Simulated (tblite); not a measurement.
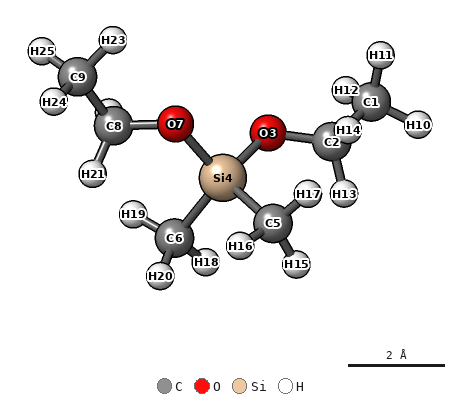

This is the input geometry for a relaxation of C6H16O2Si. The picture is a ball-and-stick view, seen at a tilt.

Theory: GFN2-xTB geometry optimisation, gas phase (tblite).

```xyz
25

C     3.6107    0.9737    0.0006
C     2.4063    0.1524    0.4050
O     1.2707    0.4423   -0.2666
Si   -0.1049   -0.4852    0.1834
C     0.2446   -1.5928    1.6530
C    -0.6413   -1.6089   -1.2146
O    -1.3264    0.6665    0.6005
C    -2.2708    0.7602   -0.4116
C    -3.2743    1.7904    0.0735
H     4.5306    0.4318    0.2664
H     3.5886    1.9014    0.6393
H     3.5602    1.3148   -1.0375
H     2.6532   -0.9429    0.2944
H     2.2507    0.3064    1.4965
H     0.8785   -2.4563    1.3347
H    -0.7219   -2.0502    1.9565
H     0.6823   -1.0622    2.5130
H     0.2630   -2.1178   -1.6434
H    -1.1704   -1.0175   -1.9947
H    -1.2633   -2.4212   -0.7845
H    -2.8026   -0.2250   -0.5085
H    -1.8652    1.1058   -1.3772
H    -2.7523    2.4774    0.8155
H    -4.1233    1.2608    0.5659
H    -3.6337    2.4204   -0.7718
```

**Predict the outcome.**

H21 moves most after the best rigid fit: 1.34 Å. By element the largest moves are H 1.34 Å, O 0.59 Å, C 0.58 Å, Si 0.36 Å. Near-neighbour distances that change, for instance: Si4–O7 1.730 → 1.620 Å, O3–Si4 1.719 → 1.636 Å, C2–O3 1.351 → 1.403 Å, C9–H23 1.138 → 1.087 Å. Among the angles between lasting bonds that change: Si4–O7–C8 110.5° → 129.2°, C2–O3–Si4 115.3° → 129.4°, H19–C6–H20 113.2° → 107.4°. Among other motions, groups turn about Si4–O7 by about 50°, O3–Si4 by about 50°, C8–C9 by about 40°. After 174 geometry steps the energy has fallen by 27.1 kcal/mol. The run took 2.1 s on 1 thread of Intel(R) Xeon(R) Platinum 8375C CPU @ 2.90GHz, with other jobs on the host.

Final geometry:

```xyz
25

C     3.1660    1.2532   -0.2562
C     2.4198   -0.0183    0.1206
O     1.0424    0.2439    0.1570
Si   -0.2084   -0.7937    0.3421
C    -0.1786   -1.7142    2.0004
C    -0.2538   -2.0212   -1.1224
O    -1.5298    0.1389    0.4351
C    -1.9667    1.1490   -0.4380
C    -3.0850    1.9373    0.2268
H     4.2374    1.0709   -0.2585
H     2.9382    2.0383    0.4597
H     2.8582    1.5862   -1.2439
H     2.6287   -0.8111   -0.6076
H     2.7463   -0.3692    1.1072
H     0.7748   -2.2146    2.1410
H    -0.9555   -2.4678    2.0576
H    -0.3209   -1.0320    2.8322
H     0.5105   -2.7886   -1.0380
H    -0.0967   -1.5103   -2.0697
H    -1.2122   -2.5279   -1.1811
H    -2.3270    0.6894   -1.3670
H    -1.1267    1.8068   -0.6843
H    -2.7166    2.4071    1.1346
H    -3.9005    1.2683    0.4889
H    -3.4550    2.7040   -0.4486
```

After the run, drawn alike:

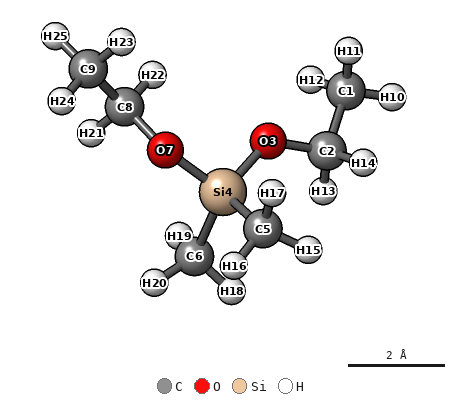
